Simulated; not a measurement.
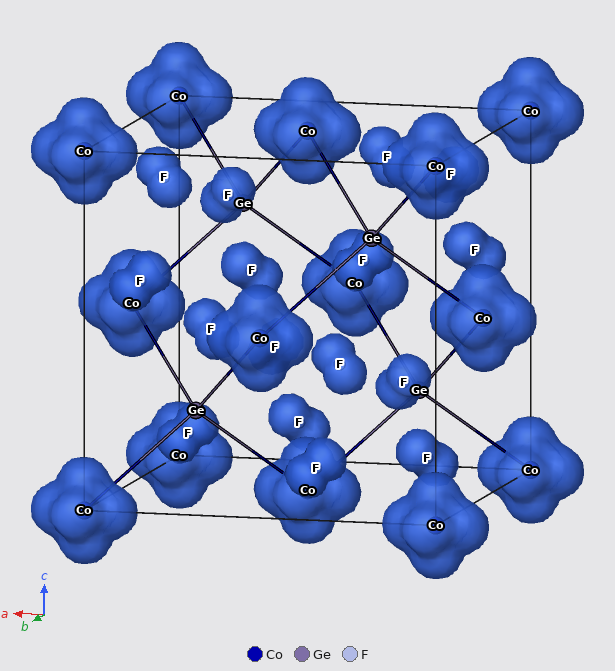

Figure 1: CoGeF4. Isosurface of the magnetisation density (up minus down) at +0.15 e/Å³ (blue), seen at an oblique angle. Sticks mark near contacts.

Space group F-43m; started from the MgInCu4_216 prototype, which need not be the ambient phase; spin-polarised.

Method: DFT PBE, scalar-relativistic, plane waves, PAW.

In a PAW calculation such maps are meaningful between the atoms, not at the nuclei.

```
Co Ge F
1.0
     6.51364    0.00000    0.00000
     0.00000    0.00000   -6.51364
     0.00000    6.51364    0.00000
Co Ge F
4 4 16
Direct
  0.50000 0.50000 0.00000
  0.00000 0.50000 0.50000
  0.00000 0.00000 0.00000
  0.50000 0.00000 0.50000
  0.75000 0.75000 0.25000
  0.25000 0.75000 0.75000
  0.25000 0.25000 0.25000
  0.75000 0.25000 0.75000
  0.12538 0.87462 0.37462
  0.62538 0.87462 0.87462
  0.62538 0.37462 0.37462
  0.12538 0.37462 0.87462
  0.12538 0.62538 0.12538
  0.62538 0.62538 0.62538
  0.62538 0.12538 0.12538
  0.12538 0.12538 0.62538
  0.37462 0.62538 0.37462
  0.87462 0.62538 0.87462
  0.87462 0.12538 0.37462
  0.37462 0.12538 0.87462
  0.37462 0.87462 0.12538
  0.87462 0.87462 0.62538
  0.87462 0.37462 0.12538
  0.37462 0.37462 0.62538
```

### Where is the spin, and how is it ordered?

The largest spin moments sit on Co: +2.2 μB (×4) in one cell of 24 atoms, with smaller moments on other sites: Ge (up to −0.07 μB) and F (up to +0.24 μB): parallel main moments (a ferromagnetic arrangement) in this solution. The cell of the calculation (6 atoms) carries 3.0 μB of net spin moment.

Run time: the PBE cell relaxation behind this (6 atoms in its input) needed 2.9 min on one thread of virtual AMD Turin (Zen 5), with a peak memory of 0.53 GiB. Command: `dft run input.yaml --threads 1 --pin off --max-ram 2560MiB --backend cpu --events-out ev --progress --plain --runs-dir out`. The host was shared with other jobs. The program was a development build.
